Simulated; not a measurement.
# Dielectric response of Li2S (111) films, part 3 of 5

Wanted: ε of antifluorite Li2S (111) by finite fields on slabs, and the band edges against the vacuum where run.

Plane-wave DFT, PBE, built-in PAW (set soft_1); PAW set soft_1 (the session's first sound run).

So far, gap on the k-mesh (eV): step 2 (relaxation, 6 atoms, units 2) 3.58; step 4 (applied field, field -0.05 V/Å) 3.56; step 6 (field 0.05 V/Å, other threshold, other force threshold) 3.57; step 7 (field -0.05 V/Å, other threshold, other force threshold) 3.57; step 9 (9 atoms, units 3) 3.62.

## 10. Atoms held, 9 atoms, units 3, field 0.05 V/Å

Input file input.yaml:

```yaml
crystal:
  lattice:
    - [4.0446507879, -2.9e-09, 0.0]
    - [-2.0223253915, 3.5027703332, 0.0]
    - [0.0, 0.0, 26.2561088494]
  atoms:
    - { symbol: Li, position: [0.6666666667, 0.3333333333, 0.3495615666] }
    - { symbol: S, position: [0.3333333333, 0.6666666667, 0.3737341104] }
    - { symbol: Li, position: [0.0, 0.0, 0.4065591184] }
    - { symbol: Li, position: [0.3333333333, 0.6666666667, 0.4683247603] }
    - { symbol: S, position: [0.0, 0.0, 0.5000000012] }
    - { symbol: Li, position: [0.6666666667, 0.3333333333, 0.531675236] }
    - { symbol: Li, position: [0.0, 0.0, 0.5934408824] }
    - { symbol: S, position: [0.6666666667, 0.3333333333, 0.6262658943] }
    - { symbol: Li, position: [0.3333333333, 0.6666666667, 0.6504384304] }
kpoints:
  mp_grid: { grid: [6, 6, 1] }
hamiltonian:
  xc: pbe
  pseudopotentials: { kind: paw, paw: { folder: soft_1 } }
scf:
  occupations: { method: fixed }
  convergence: { dr2_threshold: 1.0e-10 }
efield:
  axis: 3
  dipole_correction: true
  ramp_position: 0.97
  ramp_width: 0.06
  amplitude: 0.05
output:
  write_potential: true
  write_density: true
  volumetric_format: npy
```

Run with:

```sh
$ dft run input.yaml --threads 4 --pin off --max-ram 8192MiB --backend cpu --events-out ev --progress --plain --runs-dir out
```

Numbers of over 12 decimals in the logs are rounded to 6 here.

The program printed:

```text
[...]
Crystal: 9 atoms, lattice volume = 371.983 Å³
Basis set: ecut = 420 eV, 7299 PW (Γ)
Bands: 27, of which v1, the nominal top of the filled ones, is band 18 counted from 1 (17 counted from 0)
Symmetry: 6 space group operations
k-points: 7 of 36 (time reversal used)
[...]
k-point 0: bands = [... 14 lower, -2.2871, -2.2871, -2.1043, -2.1043, 1.4634, 1.7641, 2.5456, 2.9666, ... 5 higher]
  k-point 1: bands = [... 14 lower, -2.6999, -2.5050, -2.3928, -2.2525, 1.8194, 2.0571, 2.9237, 3.2178, ... 5 higher]
  k-point 2: bands = [... 14 lower, -2.9296, -2.8775, -2.5480, -2.4747, 2.1439, 2.5779, 2.9211, 3.3502, ... 5 higher]
  k-point 6: bands = [... 14 lower, -3.5542, -3.1350, -2.8010, -2.7266, 2.9989, 3.0642, 3.8920, 4.4557, ... 5 higher]
[key lines of the parts left out:]
SCF converged after 12 iterations
Free energy (F): -3945.931535 eV
Fermi energy:    -2.104326 eV
Dipole field:    D = 0.015127 V/Å  (p = 0.031097 e·Å, saw-weighted, corrected)
```

Wall time 2.8 s (4 threads of Intel Xeon Platinum 8559C (Emerald Rapids), shared host); peak memory 0.59 GiB.

The dipole is 0.0311 e·Å, and the gap on the mesh 3.568 eV.

## 11. Single point, 9 atoms, units 3, field -0.05 V/Å

Changes to input.yaml since step 10:

```diff
@@ -28,3 +28,3 @@
   ramp_width: 0.06
-  amplitude: 0.05
+  amplitude: -0.05
 output:
```

The program printed:

```text
[...]
Crystal: 9 atoms, lattice volume = 371.983 Å³
Basis set: ecut = 420 eV, 7299 PW (Γ)
Bands: 27, of which v1, the nominal top of the filled ones, is band 18 counted from 1 (17 counted from 0)
Symmetry: 6 space group operations
k-points: 7 of 36 (time reversal used)
[...]
k-point 0: bands = [... 14 lower, -2.2871, -2.2871, -2.1043, -2.1043, 1.4634, 1.7641, 2.5456, 2.9666, ... 5 higher]
  k-point 1: bands = [... 14 lower, -2.6999, -2.5050, -2.3928, -2.2525, 1.8194, 2.0571, 2.9237, 3.2178, ... 5 higher]
  k-point 2: bands = [... 14 lower, -2.9296, -2.8775, -2.5480, -2.4747, 2.1439, 2.5779, 2.9211, 3.3502, ... 5 higher]
  k-point 6: bands = [... 14 lower, -3.5542, -3.1350, -2.8010, -2.7266, 2.9989, 3.0642, 3.8920, 4.4557, ... 5 higher]
[key lines of the parts left out:]
SCF converged after 12 iterations
Free energy (F): -3945.931535 eV
Fermi energy:    -2.104326 eV
Dipole field:    D = -0.015127 V/Å  (p = -0.031097 e·Å, saw-weighted, corrected)
```

The job ended after 1.9 s (4 threads; peak memory 0.6 GiB; 6.4 s of CPU time).

The dipole is -0.0311 e·Å, and the gap on the mesh 3.568 eV.

## 12. Response with the atoms held, 9 atoms, units 3

This step: plane-wave DFT, PBE, built-in PAW (set soft_1); response to a field along the normal, atoms held; PAW set soft_1.

Local field over the applied field, running mean. From the potentials at -0.05 and 0.05 V/Å; running mean over 3.302 Å, taken twice. The local field over applied field by z:

| z (Å) | local field over applied field |
| --- | --- |
| 5 | 0.985 |
| 6 | 0.930 |
| 7 | 0.799 |
| 8 | 0.602 |
| 9 | 0.408 |
| 10 | 0.286 |
| 11 | 0.245 |
| 12 | 0.248 |
| 13 | 0.251 |
| 14 | 0.249 |
| 15 | 0.244 |
| 16 | 0.268 |
| 17 | 0.368 |
| 18 | 0.548 |
| 19 | 0.753 |
| 20 | 0.905 |
| 21 | 0.977 |
| 22 | 0.996 |

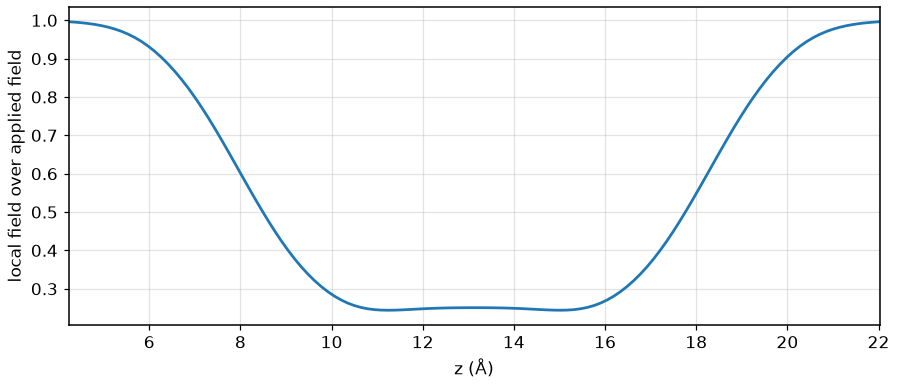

Local field over applied field, plotted against z.

The induced dipole is that of a conductor 7.94 Å thick.

## 13. Relaxing in the field, 9 atoms, units 3, field 0.05 V/Å

This step: plane-wave DFT, PBE, built-in PAW (set soft_1); PAW set soft_1.

The same pair of relaxations in the field for this thickness.

Changes to input.yaml since step 11:

```diff
@@ -28,3 +28,6 @@
   ramp_width: 0.06
-  amplitude: -0.05
+  amplitude: 0.05
+relax:
+  f_tol: 0.0006
+  max_steps: 70
 output:
```

The program printed:

```text
[...]
Crystal: 9 atoms, lattice volume = 371.983 Å³
Basis set: ecut = 420 eV, 7299 PW (Γ), exchange–correlation on 60×60×360 points (8 copies of the dense FFT grid, shifted against one another)
Bands: 27, of which v1, the nominal top of the filled ones, is band 18 counted from 1 (17 counted from 0)
Symmetry: 6 space group operations
k-points: 7 of 36 (time reversal used)
[...]
- { symbol: S, position: [0.333333, 0.666667, 0.373602] }
    - { symbol: Li, position: [0, 0, 0.406568] }
    - { symbol: Li, position: [0.333333, 0.666667, 0.468337] }
    - { symbol: S, position: [0, 0, 0.499892] }
    - { symbol: Li, position: [0.666667, 0.333333, 0.531692] }
    - { symbol: Li, position: [0, 0, 0.593463] }
    - { symbol: S, position: [0.666667, 0.333333, 0.626153] }
    - { symbol: Li, position: [0.333333, 0.666667, 0.650595] }
[key lines of the parts left out:]
SCF converged after 5 iterations
Free energy (F): -3945.931651 eV
Fermi energy:    -2.107720 eV
Dipole field:    D = 0.018356 V/Å  (p = 0.037735 e·Å, saw-weighted, corrected)
```

The job ended after 3.1 s (4 threads; peak memory 0.62 GiB).

No atom moved by 0.005 Å in the relaxation.

The relaxation took 3 steps and lowered the energy by 1.7e-4 eV; the largest force on the free atoms ends at 1.9e-4 eV/Å.

The dipole is 0.0377 e·Å, and the gap on the mesh 3.594 eV.

## 14. Field on, atoms free, 9 atoms, units 3, field -0.05 V/Å

The opposite sign, again from the field-free geometry; the difference of the two cancels what relaxes without a field.

Changes to input.yaml since step 13:

```diff
@@ -28,3 +28,3 @@
   ramp_width: 0.06
-  amplitude: 0.05
+  amplitude: -0.05
 relax:
```

The program printed:

```text
[...]
Crystal: 9 atoms, lattice volume = 371.983 Å³
Basis set: ecut = 420 eV, 7299 PW (Γ), exchange–correlation on 60×60×360 points (8 copies of the dense FFT grid, shifted against one another)
Bands: 27, of which v1, the nominal top of the filled ones, is band 18 counted from 1 (17 counted from 0)
Symmetry: 6 space group operations
k-points: 7 of 36 (time reversal used)
[...]
- { symbol: S, position: [0.333333, 0.666667, 0.373847] }
    - { symbol: Li, position: [0, 0, 0.406537] }
    - { symbol: Li, position: [0.333333, 0.666667, 0.468308] }
    - { symbol: S, position: [0, 0, 0.500108] }
    - { symbol: Li, position: [0.666667, 0.333333, 0.531663] }
    - { symbol: Li, position: [0, 0, 0.593432] }
    - { symbol: S, position: [0.666667, 0.333333, 0.626398] }
    - { symbol: Li, position: [0.333333, 0.666667, 0.650302] }
[key lines of the parts left out:]
SCF converged after 5 iterations
Free energy (F): -3945.931651 eV
Fermi energy:    -2.107720 eV
Dipole field:    D = -0.018356 V/Å  (p = -0.037735 e·Å, saw-weighted, corrected)
```

The job ended after 3.1 s (4 threads; peak memory 0.63 GiB; 11 s of CPU time).

No atom moved by 0.005 Å in the relaxation.

The relaxation took 3 steps and lowered the energy by 1.7e-4 eV; the largest force on the free atoms ends at 1.9e-4 eV/Å.

The dipole is -0.0377 e·Å, and the gap on the mesh 3.594 eV.

## 15. Response with the atoms relaxed, 9 atoms, units 3

This step: plane-wave DFT, PBE, built-in PAW (set soft_1); response to a field along the normal, atoms relaxed; PAW set soft_1.

Local field over the applied field, running mean. From the potentials at -0.05 and 0.05 V/Å; running mean over 3.302 Å, taken twice. Local field over applied field against z:

```csv
z (Å),local field over applied field
6,0.902
8,0.482
10,0.168
12,0.137
14,0.147
16,0.147
18,0.412
20,0.849
22,0.997
```

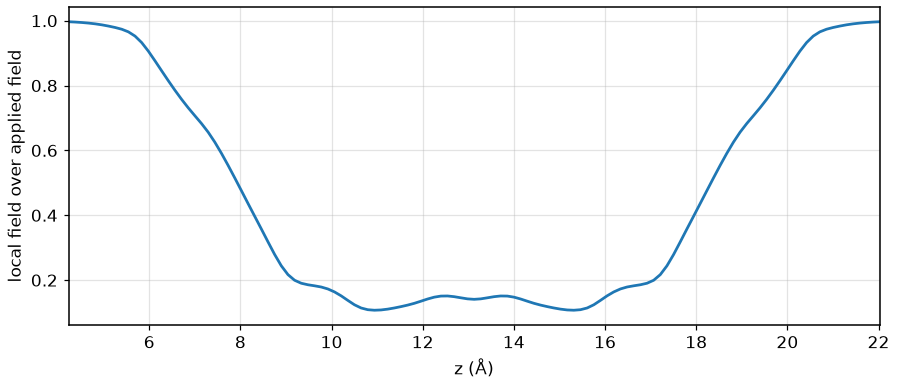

Local field over applied field, plotted against z.

The induced dipole is that of a conductor 9.64 Å thick.

## 16. Relaxing the slab, 15 atoms, units 5

This step: plane-wave DFT, PBE, built-in PAW (set soft_1); PAW set soft_1.

System of this step: Li2S (111), 5 units. The cell holds 15 atoms: 10 Li and 5 S. Cell: a = 4.045 Å, b = 4.045 Å, c = 32.861 Å, α = 90.0°, β = 90.0°, γ = 120.0°. It derives from Li2S (antifluorite Li2S). Vacuum lies along c.

The next thickness, treated alike, so that differences show the interior and the faces cancel.

Input file input.yaml:

```yaml
crystal:
  lattice:
    - [4.04465079, 0.0, 0.0]
    - [-2.02232539, 3.50277033, 0.0]
    - [0.0, 0.0, 32.8609959289]
  atoms:
    - { symbol: Li, position: [0.66666667, 0.33333333, 0.2738809262] }
    - { symbol: S, position: [0.33333333, 0.66666667, 0.2990052677] }
    - { symbol: Li, position: [0.0, 0.0, 0.3241296092] }
    - { symbol: Li, position: [0.33333333, 0.66666667, 0.3743782923] }
    - { symbol: S, position: [0.0, 0.0, 0.3995026339] }
    - { symbol: Li, position: [0.66666667, 0.33333333, 0.4246269754] }
    - { symbol: Li, position: [0.0, 0.0, 0.4748756585] }
    - { symbol: S, position: [0.66666667, 0.33333333, 0.5] }
    - { symbol: Li, position: [0.33333333, 0.66666667, 0.5251243415] }
    - { symbol: Li, position: [0.66666667, 0.33333333, 0.5753730246] }
    - { symbol: S, position: [0.33333333, 0.66666667, 0.6004973661] }
    - { symbol: Li, position: [0.0, 0.0, 0.6256217077] }
    - { symbol: Li, position: [0.33333333, 0.66666667, 0.6758703908] }
    - { symbol: S, position: [0.0, 0.0, 0.7009947323] }
    - { symbol: Li, position: [0.66666667, 0.33333333, 0.7261190738] }
kpoints:
  mp_grid: { grid: [6, 6, 1] }
hamiltonian:
  xc: pbe
  pseudopotentials: { kind: paw, paw: { folder: soft_1 } }
scf:
  occupations: { method: fixed }
  convergence: { dr2_threshold: 1.0e-09 }
efield:
  axis: 3
  dipole_correction: true
  ramp_position: 0.97
  ramp_width: 0.06
relax:
  f_tol: 0.003
  max_steps: 100
output:
  eigenvalues: true
  dos: { projected: true, e_range: [-7, 7] }
  write_potential: true
  write_density: true
  volumetric_format: npy
checkpoint:
  write: rel5.run
  compress: false
  write_wavefunctions: false
```

The program printed:

```text
[...]
Crystal: 15 atoms, lattice volume = 465.558 Å³
Basis set: ecut = 420 eV, 9121 PW (Γ), exchange–correlation on 60×60×450 points (8 copies of the dense FFT grid, shifted against one another)
Bands: 45, of which v1, the nominal top of the filled ones, is band 30 counted from 1 (29 counted from 0)
Symmetry: 6 space group operations
[...]
- { symbol: Li, position: [0.333333, 0.666667, 0.524979] }
    - { symbol: Li, position: [0.666667, 0.333333, 0.575163] }
    - { symbol: S, position: [0.333333, 0.666667, 0.600101] }
    - { symbol: Li, position: [0, 0, 0.625464] }
    - { symbol: Li, position: [0.333333, 0.666667, 0.674779] }
    - { symbol: S, position: [0, 0, 0.701023] }
    - { symbol: Li, position: [0.666667, 0.333333, 0.720334] }
[key lines of the parts left out:]
SCF converged after 6 iterations
Free energy (F): -6576.944269 eV
Fermi energy:    -1.207415 eV
Dipole field:    D = 0.000000 V/Å  (p = 0.000001 e·Å, saw-weighted, corrected)
Work function:   Φ+ = 4.6802 eV   Φ− = 4.6802 eV
```

Run time: 14 s. Hardware: 4 threads; peak memory 0.85 GiB.

The steps of the relaxation:

| step | energy less that of the first step (eV) | largest force component (eV/Å) |
| --- | --- | --- |
| 1 | 0.0000 | 0.3919 |
| 2 | -0.0693 | 0.0540 |
| 3 | -0.0719 | 0.0177 |
| 4 | -0.0720 | 0.0119 |
| 5 | -0.0721 | 0.0005 |

The run keeps the 6 symmetry operations that it works with, so distortions that break them were not tested.

The atoms that moved most (Å):

| atom | dx | dy | dz | length |
| --- | --- | --- | --- | --- |
| Li15 | 0.000 | 0.000 | -0.190 | 0.190 |
| Li1 | 0.000 | 0.000 | 0.190 | 0.190 |
| Li13 | 0.000 | 0.000 | -0.036 | 0.036 |
| Li3 | 0.000 | 0.000 | 0.036 | 0.036 |
| S5 | 0.000 | 0.000 | 0.013 | 0.013 |
| S11 | 0.000 | 0.000 | -0.013 | 0.013 |
| Li6 | 0.000 | 0.000 | 0.007 | 0.007 |
| Li10 | 0.000 | 0.000 | -0.007 | 0.007 |

Final coordinates:

```cif
data_structure
_symmetry_space_group_name_H-M 'P 1'
_symmetry_Int_Tables_number 1
_cell_length_a 4.0447
_cell_length_b 4.0447
_cell_length_c 32.8610
_cell_angle_alpha 90.000
_cell_angle_beta 90.000
_cell_angle_gamma 120.000
_cell_volume 465.56
loop_
_atom_site_label
_atom_site_type_symbol
_atom_site_fract_x
_atom_site_fract_y
_atom_site_fract_z
_atom_site_occupancy
Li1 Li 0.66667 0.33333 0.27967 1
S2 S 0.33333 0.66667 0.29898 1
Li3 Li 0.00000 0.00000 0.32522 1
Li4 Li 0.33333 0.66667 0.37454 1
S5 S 0.00000 0.00000 0.39990 1
Li6 Li 0.66667 0.33333 0.42484 1
Li7 Li 0.00000 0.00000 0.47502 1
S8 S 0.66667 0.33333 0.50000 1
Li9 Li 0.33333 0.66667 0.52498 1
Li10 Li 0.66667 0.33333 0.57516 1
S11 S 0.33333 0.66667 0.60010 1
Li12 Li 0.00000 0.00000 0.62546 1
Li13 Li 0.33333 0.66667 0.67478 1
S14 S 0.00000 0.00000 0.70102 1
Li15 Li 0.66667 0.33333 0.72033 1
```

Running mean over 3.302 Å of the planar mean; the ramp of the sawtooth is left out. Table of electron's electrostatic potential energy less the highest filled level by z:

```
z (Å)  electron's electrostatic potential energy less the highest filled level (eV)
  5.0                                                                          4.68
  7.5                                                                          3.79
 10.0                                                                        -0.841
 12.5                                                                        -0.822
 15.0                                                                        -0.817
 17.5                                                                        -0.813
 20.0                                                                        -0.804
 22.5                                                                        -0.966
 25.0                                                                          2.86
 27.5                                                                          4.68
```

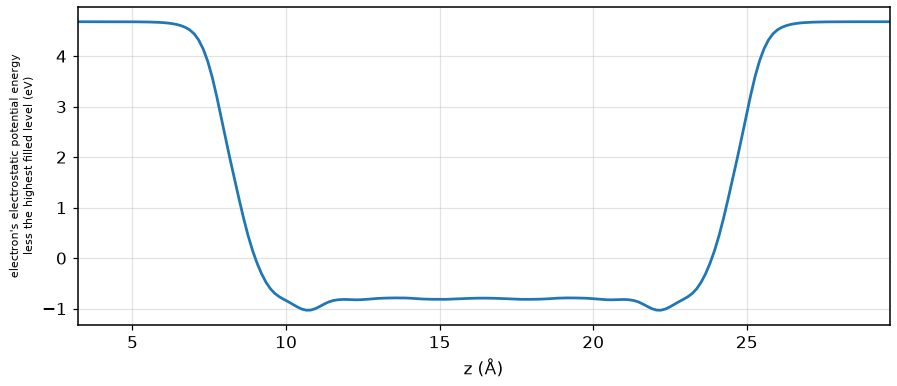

Electron's electrostatic potential energy less the highest filled level against z.

The relaxation took 5 steps and lowered the energy by 0.072 eV; the largest force on the free atoms ends at 5.1e-4 eV/Å.

The gap is 3.59 eV, with the valence edge 4.68 eV and the conduction edge 1.09 eV under the upper vacuum level.

## 17. Single point, 15 atoms, units 5, field 0.05 V/Å

Input file input.yaml:

```yaml
crystal:
  lattice:
    - [4.0446507879, -2.9e-09, 0.0]
    - [-2.0223253915, 3.5027703332, 0.0]
    - [0.0, 0.0, 32.8609959289]
  atoms:
    - { symbol: Li, position: [0.6666666667, 0.3333333333, 0.2796664855] }
    - { symbol: S, position: [0.3333333333, 0.6666666667, 0.2989774981] }
    - { symbol: Li, position: [0.0, 0.0, 0.3252210475] }
    - { symbol: Li, position: [0.3333333333, 0.6666666667, 0.374536346] }
    - { symbol: S, position: [0.0, 0.0, 0.3998985034] }
    - { symbol: Li, position: [0.6666666667, 0.3333333333, 0.4248374539] }
    - { symbol: Li, position: [0.0, 0.0, 0.4750210885] }
    - { symbol: S, position: [0.6666666667, 0.3333333333, 0.5000000008] }
    - { symbol: Li, position: [0.3333333333, 0.6666666667, 0.5249789124] }
    - { symbol: Li, position: [0.6666666667, 0.3333333333, 0.5751625467] }
    - { symbol: S, position: [0.3333333333, 0.6666666667, 0.6001014979] }
    - { symbol: Li, position: [0.0, 0.0, 0.6254636539] }
    - { symbol: Li, position: [0.3333333333, 0.6666666667, 0.674778952] }
    - { symbol: S, position: [0.0, 0.0, 0.7010225011] }
    - { symbol: Li, position: [0.6666666667, 0.3333333333, 0.7203335126] }
kpoints:
  mp_grid: { grid: [6, 6, 1] }
hamiltonian:
  xc: pbe
  pseudopotentials: { kind: paw, paw: { folder: soft_1 } }
scf:
  occupations: { method: fixed }
  convergence: { dr2_threshold: 1.0e-10 }
efield:
  axis: 3
  dipole_correction: true
  ramp_position: 0.97
  ramp_width: 0.06
  amplitude: 0.05
output:
  write_potential: true
  write_density: true
  volumetric_format: npy
```

The program printed:

```text
[...]
Crystal: 15 atoms, lattice volume = 465.558 Å³
Basis set: ecut = 420 eV, 9121 PW (Γ)
Bands: 45, of which v1, the nominal top of the filled ones, is band 30 counted from 1 (29 counted from 0)
Symmetry: 6 space group operations
k-points: 7 of 36 (time reversal used)
[...]
k-point 0: bands = [... 26 lower, -1.3093, -1.3093, -1.1884, -1.1884, 2.3106, 2.6070, 3.2917, 3.5504, ... 11 higher]
  k-point 1: bands = [... 26 lower, -1.6483, -1.4767, -1.4009, -1.3230, 2.6403, 2.9467, 3.7228, 3.8748, ... 11 higher]
  k-point 2: bands = [... 26 lower, -1.8021, -1.7943, -1.5997, -1.5622, 2.9149, 3.2122, 3.5351, 3.8268, ... 11 higher]
  k-point 6: bands = [... 26 lower, -2.2101, -2.1879, -1.9800, -1.8249, 3.7699, 3.9848, 4.1661, 4.1971, ... 11 higher]
[key lines of the parts left out:]
SCF converged after 12 iterations
Free energy (F): -6576.945637 eV
Fermi energy:    -1.188371 eV
Dipole field:    D = 0.019509 V/Å  (p = 0.050193 e·Å, saw-weighted, corrected)
```

Run time: 3.4 s. Hardware: 4 threads; peak memory 0.81 GiB; 13 s of CPU time.

The dipole is 0.0502 e·Å, and the gap on the mesh 3.499 eV.

## 18. Single point, 15 atoms, units 5, field -0.05 V/Å

Changes to input.yaml since step 17:

```diff
@@ -34,3 +34,3 @@
   ramp_width: 0.06
-  amplitude: 0.05
+  amplitude: -0.05
 output:
```

The program printed:

```text
[...]
Crystal: 15 atoms, lattice volume = 465.558 Å³
Basis set: ecut = 420 eV, 9121 PW (Γ)
Bands: 45, of which v1, the nominal top of the filled ones, is band 30 counted from 1 (29 counted from 0)
Symmetry: 6 space group operations
k-points: 7 of 36 (time reversal used)
[...]
k-point 0: bands = [... 26 lower, -1.3093, -1.3093, -1.1884, -1.1884, 2.3106, 2.6070, 3.2917, 3.5504, ... 11 higher]
  k-point 1: bands = [... 26 lower, -1.6483, -1.4767, -1.4009, -1.3230, 2.6403, 2.9467, 3.7228, 3.8748, ... 11 higher]
  k-point 2: bands = [... 26 lower, -1.8021, -1.7943, -1.5997, -1.5622, 2.9149, 3.2122, 3.5351, 3.8268, ... 11 higher]
  k-point 6: bands = [... 26 lower, -2.2101, -2.1879, -1.9800, -1.8249, 3.7699, 3.9848, 4.1661, 4.1971, ... 11 higher]
[key lines of the parts left out:]
SCF converged after 12 iterations
Free energy (F): -6576.945637 eV
Fermi energy:    -1.188372 eV
Dipole field:    D = -0.019508 V/Å  (p = -0.050191 e·Å, saw-weighted, corrected)
```

It took 3.4 s on 4 threads; peak memory 0.81 GiB; 13 s of CPU time.

The dipole is -0.0502 e·Å, and the gap on the mesh 3.499 eV.

## 19. Response with the atoms held, 15 atoms, units 5

This step: plane-wave DFT, PBE, built-in PAW (set soft_1); response to a field along the normal, atoms held; PAW set soft_1.

Local field over the applied field, running mean. From the potentials at -0.05 and 0.05 V/Å; running mean over 3.302 Å, taken twice. Table of local field over applied field by z:

```csv
z (Å),local field over applied field
5.0,0.985
7.5,0.708
10.0,0.287
12.5,0.252
15.0,0.258
17.5,0.259
20.0,0.253
22.5,0.263
25.0,0.634
27.5,0.973
```

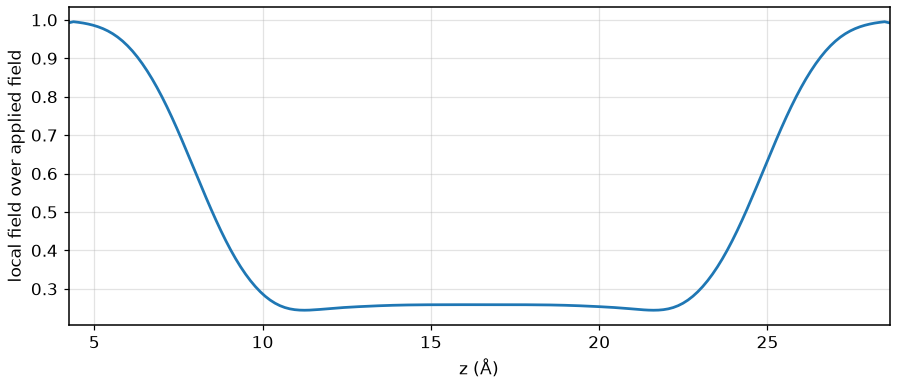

Local field over applied field against z.

The induced dipole is that of a conductor 12.82 Å thick.

(Part 3 of 5 ends here.)

[Logs are printed without paths, hosts, clocks, repeated set-up lines and the standing remarks that a program may print on its own settings, such as how far it seeks lower states.]

[Hosts, paths, dates, database ids (printed as entryN), source tags and the programs' standing remarks are cut or masked in the printed files.]

[Maps of the electrostatic potential energy from the program leave out the sawtooth potential of an applied field or a dipole correction, so their vacuum need not be flat; planar profiles and work functions include it.]
